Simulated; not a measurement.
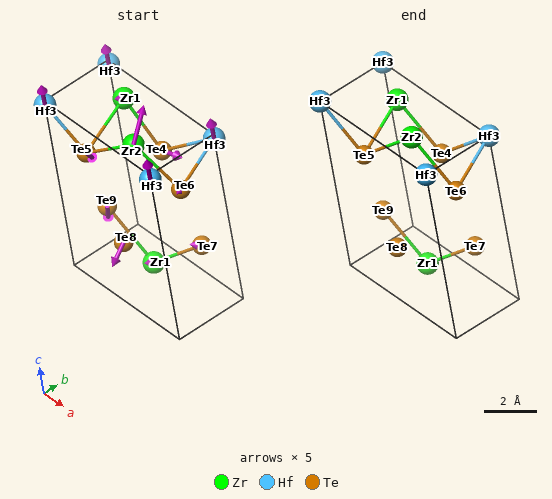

The structure of solid HfZr₂Te₆ (a generated structure, set up in P1) (coarse preliminary run) before (left) and after (right) a relaxation, at one scale. The purple arrows give the displacements (the part carried along by the change of the cell is left out), 5 times their true length.

A ball-and-stick model of the cell of the calculation, reduced to other axes, seen slightly off an axis. Lengths and directions refer to the drawn axes.

These are results of DFT PBE, scalar-relativistic, plane waves, PAW, not measurements.

The input:
```yaml
crystal:
  lattice:
    - [-3.4409886353, 5.9075527246, -0.1044466027]
    - [-6.8793514799, 0.001516001, -0.0285959]
    - [-3.4106469178, 1.8624258898, 7.0463512937]
  atoms:
    - { symbol: Zr, position: [0.333859889, 0.34565725, -0.0035567691] }
    - { symbol: Zr, position: [0.6364467322, 0.6577583519, 1.0433747833] }
    - { symbol: Hf, position: [0.0059085669, -0.0021519774, 0.0262079553] }
    - { symbol: Te, position: [0.2760181685, 0.5467400137, 0.2601609539] }
    - { symbol: Te, position: [0.8997938285, 0.2430432245, 0.2421520487] }
    - { symbol: Te, position: [0.5907337117, 0.917816307, 0.2492809932] }
    - { symbol: Te, position: [0.0853843132, 0.7682937925, 0.7436231929] }
    - { symbol: Te, position: [0.7758009738, 0.4270093131, 0.7182934414] }
    - { symbol: Te, position: [0.3960538162, 0.0958337248, 0.7204634004] }
basis:
  ecutwfc: 420
kpoints:
  mp_grid: { grid: [6, 6, 6] }
hamiltonian:
  xc: pbe
scf:
  occupations: { method: gaussian, width: 0.2 }
  lower_state_search: "off"
output:
  forces: true
  stress: true
  eigenvalues: true
relax:
  adjacent_minimum: "off"
  f_tol: 0.025
  max_steps: 60
  cell: { stress_tol: 0.25 }
```

Launched with:
```bash
dft run input.yaml --threads 4 --pin off --max-ram 8192MiB --backend cpu --events-out ev --progress --plain --runs-dir out
```

Describe what moved and what it gained.

The run was cut off at its time limit before the relaxation converged, so the last structure is only a point on the way. The atom that moves furthest relative to the cell is Zr2 (0.32 Å roughly along [1 3 3]). Largest moves by element: Zr 0.32 Å, Te 0.26 Å, Hf 0.23 Å. Cell: a 6.834 → 6.883 Å (+0.7 %), b 6.837 → 6.880 Å (+0.6 %), c 8.047 → 8.104 Å (+0.7 %), α 113.6° → 115.1°, β 91.3° → 90.1°, γ 119.6° → 120.0°. Volume +0.6 %. Near-neighbour distances that change, for instance: Zr2–Te7 3.272 → 2.919 Å, Hf3–Te5 2.572 → 2.905 Å, Zr2–Te9 3.222 → 2.918 Å, Zr2–Te8 3.201 → 2.919 Å. Among the angles between lasting bonds that change: Te6–Zr2–Te8 164.5° → 179.6°, Te5–Zr2–Te9 165.8° → 179.7°, Te6–Hf3–Te9 166.4° → 180.0°. Within 0.06 Å the space group is P1 at the start and R-3 at the end; at a tighter tolerance small leftover displacements or strains of the cell lower it. Over 4 geometry steps the energy falls by 1.739 eV per cell of the calculation. Largest force component: 3.6 eV/Å at the start, 0.063 eV/Å at the end. Pressure: 0.76 GPa at the start and −0.19 GPa at the end.

Limits of the set-up: layers or molecules are held without a dispersion correction, so their spacing is unreliable.

The PBE cell relaxation behind this (9 atoms in its input) was stopped at its time limit after 9.8 min of wall time on 4 threads of Arm Neoverse V1, with a peak memory of 2.2 GiB. The host was shared with other jobs. The program was a development build.
